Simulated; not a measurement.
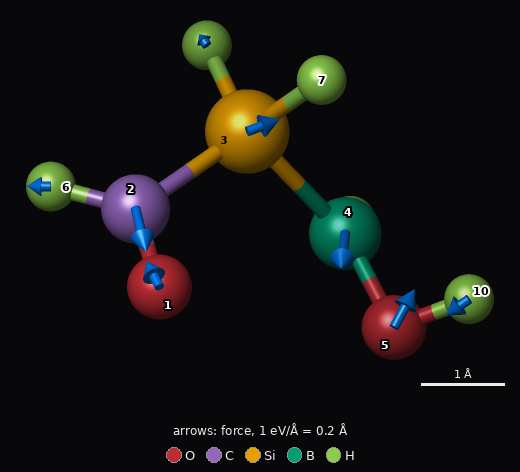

Starting geometry of CH$_{5}$BO$_{2}$Si with the computed forces as blue arrows. The picture is a ball-and-stick view, seen from a free direction.

The run was meant to prepare an end point of a later path (hydrogen shift) calculation, from a guessed geometry; whether the relaxed structure still is that end point isn't judged here.

Theory: RKS B3LYP-D4/cc-pVDZ. Settings: no spin polarisation; force threshold 0.02 eV/Å; at most 50 steps.

### Is this structure relaxed? If not, where do the atoms go?

It isn't relaxed: the largest force vector, on the B atom, is 4.15 eV/Å. The final displacements have little in common with the starting forces (cosine between the two patterns 0.11). The atom that moves furthest after the best rigid fit is an H atom (1.94 Å). By element the largest moves are H 1.94 Å, O 0.76 Å, C 0.41 Å, B 0.39 Å, Si 0.28 Å. Near-neighbour distances that change, for instance: C–Si 1.825 → 1.954 Å, B–H 1.109 → 1.209 Å, B–O 1.436 → 1.344 Å, C–H 1.080 → 1.124 Å. Bond angles that change, for instance: B–Si–H 105.5° → 116.0°, B–Si–H 107.4° → 116.4°, B–O–H 103.7° → 112.0°. Among other motions, groups turn about B–O by about 90°, B–Si by about 60°, C–Si by about 60°. After 25 accepted moves (30 points after the start) the energy has fallen by 1.624 eV. Largest force component: 3.8 eV/Å at the start, 0.007 eV/Å at the end. The line search rejected the trial steps at points 13, 20, 21, 24, 26 of the run, counted from 0. The forces were under the threshold at step 23 (counted from 0), but the run went on from there.

Time and hardware: the B3LYP-D4/cc-pVDZ relaxation behind this (10 atoms in its input) took 90 s of wall time on 2 threads of Intel Xeon Platinum 8488C (Sapphire Rapids), with a peak memory of 0.22 GiB. Launch command: `dft run input.yaml --threads 2 --pin off --max-ram 3072MiB --backend cpu --events-out ev --progress --plain --runs-dir out`. The host was shared with other jobs. The program was a development build.
